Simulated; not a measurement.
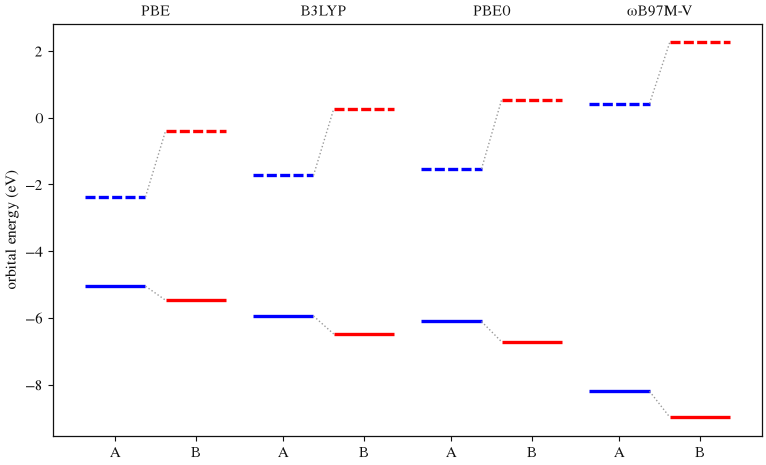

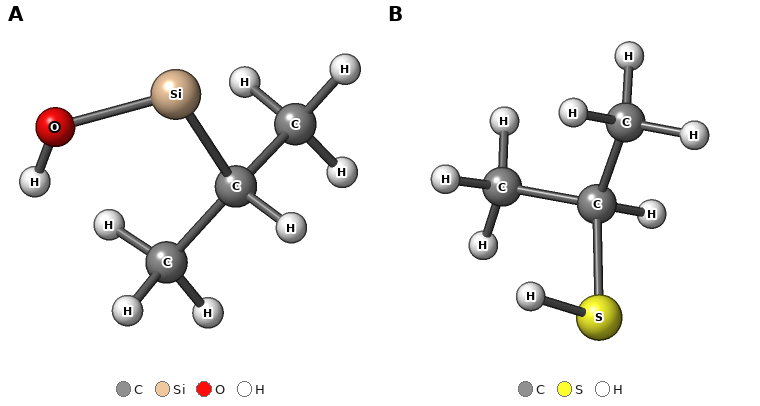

One change: A, C₃H₈OSi (SMILES CC(C)[Si]O), becomes B, C₃H₈S (SMILES CC(C)S). SiHO (bound through Si) on C is replaced by SH. HOMO (solid) and LUMO (dashed) computed in def2-TZVPP at PBE0-D4/def2-TZVP geometries, both minima by their frequencies, gas phase. Empty levels above zero depend strongly on the basis.

What does the change do to HOMO and LUMO?

PBE: the HOMO falls by 0.42 eV, the LUMO rises by 1.99 eV, and the separation goes from 2.67 to 5.08 eV. B3LYP: the HOMO falls by 0.54 eV, the LUMO rises by 1.99 eV, and the separation goes from 4.21 to 6.74 eV. PBE0: the HOMO falls by 0.61 eV, the LUMO rises by 2.08 eV, and the separation goes from 4.57 to 7.26 eV. ωB97M-V: the HOMO falls by 0.77 eV, the LUMO rises by 1.83 eV, and the separation goes from 8.62 to 11.22 eV.

Do the functionals agree on the effect?

They agree on the direction for both levels; the HOMO shift lies between −0.77 and −0.42 eV and the LUMO shift between 1.83 and 2.08 eV, while the separations themselves differ by up to 6.1 eV between functionals.

Caveats: one conformer of each flexible molecule.
